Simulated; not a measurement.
# Run report: WH5Cl, molecular dynamics (part 1 of 3)

System: WH5Cl.
Method: RKS revPBE-D4/def2-SVP.

It belongs to a series of runs on one base structure; here: dynamics from the highest image of the converged band. Figures and captions count atoms from 1; the log counts them from 0 in places.

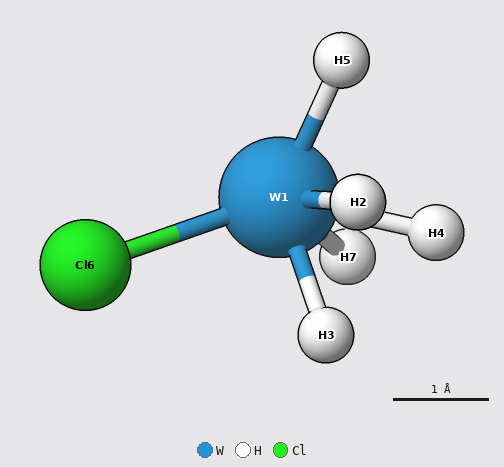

Fig. 1: The structure as given in the input (ball-and-stick view, seen at a tilt; atoms are numbered from 1 in the order of the input). Sticks mark near contacts. Bond lengths as drawn: Cl–W 2.30 Å and H–W 1.66 to 1.71 Å.

### Input file
```yaml
crystal:
  periodic: [false, false, false]
  atoms:
    - { symbol: W, position_ang: [-0.187258, -0.33296, -0.199751] }
    - { symbol: H, position_ang: [0.075828, 0.216066, 1.340626] }
    - { symbol: H, position_ang: [1.357595, -0.146772, 0.382603] }
    - { symbol: H, position_ang: [0.410824, 1.22647, 0.079476] }
    - { symbol: H, position_ang: [-1.478537, 0.375533, 0.661203] }
    - { symbol: Cl, position_ang: [0.289135, -2.551431, 0.170335] }
    - { symbol: H, position_ang: [0.432115, 0.543094, -1.53479] }
basis:
  gaussian: { orbitals: def2-SVP }
hamiltonian:
  xc: revpbe
  dispersion: d4
md:
  timestep: 0.5
  n_steps: 200
  ensemble: nve
  temperature: 100.0
  initial_velocities: maxwell_boltzmann
  seed: 5742
```

Machine: 2 threads of Arm Neoverse V2, 24 GiB of memory available, shared host.

Command:
```bash
dft run input.yaml --threads 2 --pin off --max-ram 3072MiB --backend cpu --events-out ev --progress --plain --runs-dir out
```

### Output
```
Engine: dft, aarch64-unknown-linux-gnu
Functional definition: revPBE
  parameter kappa = 1.245
  parameter beta = 0.06672455060314922
  exchange = pbe_x(kappa = kappa, mu = beta*pi^2/3)
  correlation = pbe_c(beta = beta)
792 factors; their error is unknown
mean field evaluation 1: about -14421.3879 eV, gradient 3.1e1 eV
mean field evaluation 2: about -14417.9091 eV, gradient 4.8e1 eV
mean field evaluation 4: about -14423.8695 eV, gradient 1.1e1 eV
mean field evaluation 8: about -14424.1576 eV, gradient 2.1e-1 eV
mean field evaluation 16: about -14424.1126 eV, gradient 4.8e-4 eV
mean field -14424.11262349 eV, -530.0763618984 hartree, gradient 3.9e-5 eV, S^2 0.000000; 0 other end points of the search recorded, 0 dependent functions left out
the calculation of the forces begins
reference -14424.11269245 eV, -530.0763644327 hartree; 18, 18 occupied and 57, 57 virtual orbitals, 792 factors
md step     0: t =     0.00 fs  T =   100.0 K  F+E_penalty+E_count = -14424.52782846 eV  E_kin = 0.064630 eV  conserved = -14424.46319846 eV  (27 SCF iters)
these checks for a lower state are left out or cut short: starts, cluster_reference, orbital_swaps, neighbouring_geometries, increment
792 factors; their error is unknown
mean field -14424.11166719 eV, -530.0763267553 hartree, gradient 2.4e-5 eV, S^2 0.000000; 0 other end points of the search recorded, 0 dependent functions left out
the calculation of the forces begins
reference -14424.11173617 eV, -530.0763292901 hartree; 18, 18 occupied and 57, 57 virtual orbitals, 792 factors
md step     1: t =     0.50 fs  T =    98.8 K  F+E_penalty+E_count = -14424.52707068 eV  E_kin = 0.063877 eV  conserved = -14424.46319409 eV  (30 SCF iters, 7 dispersion substeps)
[... from here on the SCF iterations and repeated set-up lines of each step are left out, up to the last step ...]
md step     2: t =     1.00 fs  T =    95.4 K  F+E_penalty+E_count = -14424.52486419 eV  E_kin = 0.061682 eV  conserved = -14424.46318261 eV  (30 SCF iters, 7 dispersion substeps)
md step     3: t =     1.50 fs  T =    90.1 K  F+E_penalty+E_count = -14424.52138998 eV  E_kin = 0.058225 eV  conserved = -14424.46316527 eV  (30 SCF iters, 7 dispersion substeps)
md step     4: t =     2.00 fs  T =    83.2 K  F+E_penalty+E_count = -14424.51692063 eV  E_kin = 0.053776 eV  conserved = -14424.46314433 eV  (30 SCF iters, 7 dispersion substeps)
md step     5: t =     2.50 fs  T =    75.3 K  F+E_penalty+E_count = -14424.51178752 eV  E_kin = 0.048666 eV  conserved = -14424.46312199 eV  (30 SCF iters, 7 dispersion substeps)
md step     6: t =     3.00 fs  T =    66.9 K  F+E_penalty+E_count = -14424.50634455 eV  E_kin = 0.043244 eV  conserved = -14424.46310062 eV  (30 SCF iters, 7 dispersion substeps)
md step     7: t =     3.50 fs  T =    58.6 K  F+E_penalty+E_count = -14424.50093106 eV  E_kin = 0.037849 eV  conserved = -14424.46308222 eV  (31 SCF iters, 7 dispersion substeps)
md step     8: t =     4.00 fs  T =    50.7 K  F+E_penalty+E_count = -14424.49583949 eV  E_kin = 0.032771 eV  conserved = -14424.46306833 eV  (31 SCF iters, 7 dispersion substeps)
md step     9: t =     4.50 fs  T =    43.7 K  F+E_penalty+E_count = -14424.49129094 eV  E_kin = 0.028231 eV  conserved = -14424.46305978 eV  (32 SCF iters, 7 dispersion substeps)
md step    10: t =     5.00 fs  T =    37.7 K  F+E_penalty+E_count = -14424.48742184 eV  E_kin = 0.024365 eV  conserved = -14424.46305675 eV  (31 SCF iters, 7 dispersion substeps)
md step    11: t =     5.50 fs  T =    32.8 K  F+E_penalty+E_count = -14424.48428169 eV  E_kin = 0.021223 eV  conserved = -14424.46305859 eV  (31 SCF iters, 7 dispersion substeps)
md step    12: t =     6.00 fs  T =    29.1 K  F+E_penalty+E_count = -14424.48184259 eV  E_kin = 0.018778 eV  conserved = -14424.46306416 eV  (31 SCF iters, 7 dispersion substeps)
md step    13: t =     6.50 fs  T =    26.2 K  F+E_penalty+E_count = -14424.48001763 eV  E_kin = 0.016946 eV  conserved = -14424.46307190 eV  (30 SCF iters, 7 dispersion substeps)
md step    14: t =     7.00 fs  T =    24.1 K  F+E_penalty+E_count = -14424.47868568 eV  E_kin = 0.015606 eV  conserved = -14424.46308016 eV  (30 SCF iters, 7 dispersion substeps)
md step    15: t =     7.50 fs  T =    22.6 K  F+E_penalty+E_count = -14424.47771862 eV  E_kin = 0.014632 eV  conserved = -14424.46308711 eV  (31 SCF iters, 7 dispersion substeps)
md step    16: t =     8.00 fs  T =    21.5 K  F+E_penalty+E_count = -14424.47700831 eV  E_kin = 0.013917 eV  conserved = -14424.46309134 eV  (30 SCF iters, 7 dispersion substeps)
md step    17: t =     8.50 fs  T =    20.7 K  F+E_penalty+E_count = -14424.47648888 eV  E_kin = 0.013397 eV  conserved = -14424.46309207 eV  (28 SCF iters, 7 dispersion substeps)
md step    18: t =     9.00 fs  T =    20.2 K  F+E_penalty+E_count = -14424.47615110 eV  E_kin = 0.013062 eV  conserved = -14424.46308889 eV  (30 SCF iters, 7 dispersion substeps)
md step    19: t =     9.50 fs  T =    20.1 K  F+E_penalty+E_count = -14424.47604805 eV  E_kin = 0.012966 eV  conserved = -14424.46308211 eV  (30 SCF iters, 7 dispersion substeps)
md step    20: t =    10.00 fs  T =    20.4 K  F+E_penalty+E_count = -14424.47628939 eV  E_kin = 0.013217 eV  conserved = -14424.46307276 eV  (30 SCF iters, 7 dispersion substeps)
md step    21: t =    10.50 fs  T =    21.6 K  F+E_penalty+E_count = -14424.47702488 eV  E_kin = 0.013962 eV  conserved = -14424.46306245 eV  (31 SCF iters, 7 dispersion substeps)
md step    22: t =    11.00 fs  T =    23.8 K  F+E_penalty+E_count = -14424.47841854 eV  E_kin = 0.015365 eV  conserved = -14424.46305325 eV  (31 SCF iters, 7 dispersion substeps)
md step    23: t =    11.50 fs  T =    27.2 K  F+E_penalty+E_count = -14424.48061654 eV  E_kin = 0.017569 eV  conserved = -14424.46304720 eV  (31 SCF iters, 7 dispersion substeps)
md step    24: t =    12.00 fs  T =    32.0 K  F+E_penalty+E_count = -14424.48371394 eV  E_kin = 0.020668 eV  conserved = -14424.46304620 eV  (32 SCF iters, 7 dispersion substeps)
md step    25: t =    12.50 fs  T =    38.2 K  F+E_penalty+E_count = -14424.48772525 eV  E_kin = 0.024674 eV  conserved = -14424.46305152 eV  (31 SCF iters, 7 dispersion substeps)
md step    26: t =    13.00 fs  T =    45.6 K  F+E_penalty+E_count = -14424.49256500 eV  E_kin = 0.029502 eV  conserved = -14424.46306349 eV  (31 SCF iters, 7 dispersion substeps)
md step    27: t =    13.50 fs  T =    54.1 K  F+E_penalty+E_count = -14424.49804246 eV  E_kin = 0.034961 eV  conserved = -14424.46308144 eV  (32 SCF iters, 7 dispersion substeps)
md step    28: t =    14.00 fs  T =    63.1 K  F+E_penalty+E_count = -14424.50387257 eV  E_kin = 0.040769 eV  conserved = -14424.46310370 eV  (30 SCF iters, 7 dispersion substeps)
md step    29: t =    14.50 fs  T =    72.1 K  F+E_penalty+E_count = -14424.50970227 eV  E_kin = 0.046574 eV  conserved = -14424.46312785 eV  (31 SCF iters, 7 dispersion substeps)
md step    30: t =    15.00 fs  T =    80.5 K  F+E_penalty+E_count = -14424.51514854 eV  E_kin = 0.051997 eV  conserved = -14424.46315112 eV  (30 SCF iters, 7 dispersion substeps)
md step    31: t =    15.50 fs  T =    87.7 K  F+E_penalty+E_count = -14424.51984206 eV  E_kin = 0.056671 eV  conserved = -14424.46317079 eV  (30 SCF iters, 7 dispersion substeps)
md step    32: t =    16.00 fs  T =    93.3 K  F+E_penalty+E_count = -14424.52346989 eV  E_kin = 0.060285 eV  conserved = -14424.46318466 eV  (30 SCF iters, 7 dispersion substeps)
md step    33: t =    16.50 fs  T =    96.9 K  F+E_penalty+E_count = -14424.52581048 eV  E_kin = 0.062619 eV  conserved = -14424.46319130 eV  (30 SCF iters, 7 dispersion substeps)
md step    34: t =    17.00 fs  T =    98.4 K  F+E_penalty+E_count = -14424.52675634 eV  E_kin = 0.063566 eV  conserved = -14424.46319028 eV  (30 SCF iters, 7 dispersion substeps)
md step    35: t =    17.50 fs  T =    97.7 K  F+E_penalty+E_count = -14424.52632136 eV  E_kin = 0.063139 eV  conserved = -14424.46318205 eV  (30 SCF iters, 7 dispersion substeps)
md step    36: t =    18.00 fs  T =    95.1 K  F+E_penalty+E_count = -14424.52463317 eV  E_kin = 0.061465 eV  conserved = -14424.46316807 eV  (29 SCF iters, 7 dispersion substeps)
md step    37: t =    18.50 fs  T =    90.9 K  F+E_penalty+E_count = -14424.52191153 eV  E_kin = 0.058761 eV  conserved = -14424.46315007 eV  (29 SCF iters, 7 dispersion substeps)
md step    38: t =    19.00 fs  T =    85.6 K  F+E_penalty+E_count = -14424.51843840 eV  E_kin = 0.055308 eV  conserved = -14424.46313054 eV  (30 SCF iters, 7 dispersion substeps)
md step    39: t =    19.50 fs  T =    79.5 K  F+E_penalty+E_count = -14424.51452174 eV  E_kin = 0.051410 eV  conserved = -14424.46311158 eV  (30 SCF iters, 7 dispersion substeps)
md step    40: t =    20.00 fs  T =    73.3 K  F+E_penalty+E_count = -14424.51046093 eV  E_kin = 0.047366 eV  conserved = -14424.46309514 eV  (30 SCF iters, 7 dispersion substeps)
md step    41: t =    20.50 fs  T =    67.2 K  F+E_penalty+E_count = -14424.50651640 eV  E_kin = 0.043434 eV  conserved = -14424.46308256 eV  (30 SCF iters, 7 dispersion substeps)
md step    42: t =    21.00 fs  T =    61.6 K  F+E_penalty+E_count = -14424.50288782 eV  E_kin = 0.039813 eV  conserved = -14424.46307456 eV  (30 SCF iters, 7 dispersion substeps)
md step    43: t =    21.50 fs  T =    56.7 K  F+E_penalty+E_count = -14424.49970254 eV  E_kin = 0.036631 eV  conserved = -14424.46307120 eV  (30 SCF iters, 7 dispersion substeps)
md step    44: t =    22.00 fs  T =    52.5 K  F+E_penalty+E_count = -14424.49701466 eV  E_kin = 0.033943 eV  conserved = -14424.46307190 eV  (30 SCF iters, 7 dispersion substeps)
md step    45: t =    22.50 fs  T =    49.1 K  F+E_penalty+E_count = -14424.49481381 eV  E_kin = 0.031738 eV  conserved = -14424.46307566 eV  (30 SCF iters, 7 dispersion substeps)
md step    46: t =    23.00 fs  T =    46.4 K  F+E_penalty+E_count = -14424.49304130 eV  E_kin = 0.029960 eV  conserved = -14424.46308115 eV  (30 SCF iters, 7 dispersion substeps)
md step    47: t =    23.50 fs  T =    44.1 K  F+E_penalty+E_count = -14424.49161114 eV  E_kin = 0.028524 eV  conserved = -14424.46308704 eV  (30 SCF iters, 7 dispersion substeps)
md step    48: t =    24.00 fs  T =    42.3 K  F+E_penalty+E_count = -14424.49043234 eV  E_kin = 0.027341 eV  conserved = -14424.46309181 eV  (30 SCF iters, 7 dispersion substeps)
md step    49: t =    24.50 fs  T =    40.7 K  F+E_penalty+E_count = -14424.48943094 eV  E_kin = 0.026337 eV  conserved = -14424.46309442 eV  (30 SCF iters, 7 dispersion substeps)
md step    50: t =    25.00 fs  T =    39.4 K  F+E_penalty+E_count = -14424.48856754 eV  E_kin = 0.025473 eV  conserved = -14424.46309407 eV  (30 SCF iters, 7 dispersion substeps)
md step    51: t =    25.50 fs  T =    38.3 K  F+E_penalty+E_count = -14424.48784978 eV  E_kin = 0.024759 eV  conserved = -14424.46309049 eV  (30 SCF iters, 7 dispersion substeps)
md step    52: t =    26.00 fs  T =    37.5 K  F+E_penalty+E_count = -14424.48733718 eV  E_kin = 0.024253 eV  conserved = -14424.46308384 eV  (30 SCF iters, 7 dispersion substeps)
md step    53: t =    26.50 fs  T =    37.2 K  F+E_penalty+E_count = -14424.48713797 eV  E_kin = 0.024063 eV  conserved = -14424.46307483 eV  (30 SCF iters, 7 dispersion substeps)
md step    54: t =    27.00 fs  T =    37.6 K  F+E_penalty+E_count = -14424.48739727 eV  E_kin = 0.024333 eV  conserved = -14424.46306470 eV  (32 SCF iters, 7 dispersion substeps)
md step    55: t =    27.50 fs  T =    39.0 K  F+E_penalty+E_count = -14424.48827747 eV  E_kin = 0.025222 eV  conserved = -14424.46305507 eV  (31 SCF iters, 7 dispersion substeps)
md step    56: t =    28.00 fs  T =    41.6 K  F+E_penalty+E_count = -14424.48993259 eV  E_kin = 0.026885 eV  conserved = -14424.46304766 eV  (28 SCF iters, 7 dispersion substeps)
md step    57: t =    28.50 fs  T =    45.5 K  F+E_penalty+E_count = -14424.49248015 eV  E_kin = 0.029436 eV  conserved = -14424.46304420 eV  (32 SCF iters, 7 dispersion substeps)
md step    58: t =    29.00 fs  T =    50.9 K  F+E_penalty+E_count = -14424.49597446 eV  E_kin = 0.032929 eV  conserved = -14424.46304596 eV  (31 SCF iters, 7 dispersion substeps)
md step    59: t =    29.50 fs  T =    57.8 K  F+E_penalty+E_count = -14424.50038651 eV  E_kin = 0.037333 eV  conserved = -14424.46305361 eV  (33 SCF iters, 7 dispersion substeps)
md step    60: t =    30.00 fs  T =    65.8 K  F+E_penalty+E_count = -14424.50559429 eV  E_kin = 0.042527 eV  conserved = -14424.46306688 eV  (31 SCF iters, 7 dispersion substeps)
md step    61: t =    30.50 fs  T =    74.7 K  F+E_penalty+E_count = -14424.51138690 eV  E_kin = 0.048302 eV  conserved = -14424.46308466 eV  (32 SCF iters, 7 dispersion substeps)
md step    62: t =    31.00 fs  T =    84.1 K  F+E_penalty+E_count = -14424.51748236 eV  E_kin = 0.054377 eV  conserved = -14424.46310507 eV  (32 SCF iters, 7 dispersion substeps)
md step    63: t =    31.50 fs  T =    93.5 K  F+E_penalty+E_count = -14424.52355687 eV  E_kin = 0.060431 eV  conserved = -14424.46312585 eV  (31 SCF iters, 7 dispersion substeps)
md step    64: t =    32.00 fs  T =   102.3 K  F+E_penalty+E_count = -14424.52928078 eV  E_kin = 0.066136 eV  conserved = -14424.46314457 eV  (31 SCF iters, 7 dispersion substeps)
md step    65: t =    32.50 fs  T =   110.2 K  F+E_penalty+E_count = -14424.53435570 eV  E_kin = 0.071196 eV  conserved = -14424.46315933 eV  (31 SCF iters, 7 dispersion substeps)
md step    66: t =    33.00 fs  T =   116.6 K  F+E_penalty+E_count = -14424.53854558 eV  E_kin = 0.075377 eV  conserved = -14424.46316875 eV  (31 SCF iters, 7 dispersion substeps)
md step    67: t =    33.50 fs  T =   121.5 K  F+E_penalty+E_count = -14424.54169821 eV  E_kin = 0.078526 eV  conserved = -14424.46317233 eV  (31 SCF iters, 9 dispersion substeps)
md step    68: t =    34.00 fs  T =   124.7 K  F+E_penalty+E_count = -14424.54375379 eV  E_kin = 0.080583 eV  conserved = -14424.46317034 eV  (31 SCF iters, 9 dispersion substeps)
md step    69: t =    34.50 fs  T =   126.2 K  F+E_penalty+E_count = -14424.54474069 eV  E_kin = 0.081577 eV  conserved = -14424.46316377 eV  (31 SCF iters, 9 dispersion substeps)
md step    70: t =    35.00 fs  T =   126.3 K  F+E_penalty+E_count = -14424.54476054 eV  E_kin = 0.081607 eV  conserved = -14424.46315400 eV  (32 SCF iters, 9 dispersion substeps)
md step    71: t =    35.50 fs  T =   125.1 K  F+E_penalty+E_count = -14424.54396628 eV  E_kin = 0.080824 eV  conserved = -14424.46314258 eV  (32 SCF iters, 9 dispersion substeps)
md step    72: t =    36.00 fs  T =   122.9 K  F+E_penalty+E_count = -14424.54253759 eV  E_kin = 0.079406 eV  conserved = -14424.46313114 eV  (32 SCF iters, 9 dispersion substeps)
md step    73: t =    36.50 fs  T =   120.0 K  F+E_penalty+E_count = -14424.54065677 eV  E_kin = 0.077536 eV  conserved = -14424.46312084 eV  (30 SCF iters, 9 dispersion substeps)
md step    74: t =    37.00 fs  T =   116.6 K  F+E_penalty+E_count = -14424.53848933 eV  E_kin = 0.075377 eV  conserved = -14424.46311253 eV  (28 SCF iters, 9 dispersion substeps)
md step    75: t =    37.50 fs  T =   113.0 K  F+E_penalty+E_count = -14424.53617008 eV  E_kin = 0.073063 eV  conserved = -14424.46310667 eV  (31 SCF iters, 9 dispersion substeps)
md step    76: t =    38.00 fs  T =   109.4 K  F+E_penalty+E_count = -14424.53379560 eV  E_kin = 0.070692 eV  conserved = -14424.46310332 eV  (31 SCF iters, 9 dispersion substeps)
md step    77: t =    38.50 fs  T =   105.7 K  F+E_penalty+E_count = -14424.53142282 eV  E_kin = 0.068321 eV  conserved = -14424.46310225 eV  (32 SCF iters, 9 dispersion substeps)
md step    78: t =    39.00 fs  T =   102.1 K  F+E_penalty+E_count = -14424.52907280 eV  E_kin = 0.065970 eV  conserved = -14424.46310296 eV  (32 SCF iters, 9 dispersion substeps)
md step    79: t =    39.50 fs  T =    98.5 K  F+E_penalty+E_count = -14424.52673871 eV  E_kin = 0.063634 eV  conserved = -14424.46310476 eV  (32 SCF iters, 9 dispersion substeps)
md step    80: t =    40.00 fs  T =    94.8 K  F+E_penalty+E_count = -14424.52439658 eV  E_kin = 0.061290 eV  conserved = -14424.46310687 eV  (32 SCF iters, 9 dispersion substeps)
md step    81: t =    40.50 fs  T =    91.1 K  F+E_penalty+E_count = -14424.52201787 eV  E_kin = 0.058909 eV  conserved = -14424.46310848 eV  (33 SCF iters, 9 dispersion substeps)
md step    82: t =    41.00 fs  T =    87.4 K  F+E_penalty+E_count = -14424.51958244 eV  E_kin = 0.056474 eV  conserved = -14424.46310886 eV  (32 SCF iters, 9 dispersion substeps)
md step    83: t =    41.50 fs  T =    83.5 K  F+E_penalty+E_count = -14424.51709041 eV  E_kin = 0.053983 eV  conserved = -14424.46310731 eV  (31 SCF iters, 9 dispersion substeps)
md step    84: t =    42.00 fs  T =    79.6 K  F+E_penalty+E_count = -14424.51457224 eV  E_kin = 0.051469 eV  conserved = -14424.46310359 eV  (31 SCF iters, 9 dispersion substeps)
md step    85: t =    42.50 fs  T =    75.8 K  F+E_penalty+E_count = -14424.51209382 eV  E_kin = 0.048996 eV  conserved = -14424.46309743 eV  (31 SCF iters, 9 dispersion substeps)
md step    86: t =    43.00 fs  T =    72.2 K  F+E_penalty+E_count = -14424.50975767 eV  E_kin = 0.046668 eV  conserved = -14424.46308933 eV  (31 SCF iters, 9 dispersion substeps)
```

Time and hardware: the revPBE-D4/def2-SVP dynamics run behind this (7 atoms in its input) needed 3.4 min (wall time) on 2 threads of Arm Neoverse V2. The machine was shared, so the time is rough. The program was a development build.
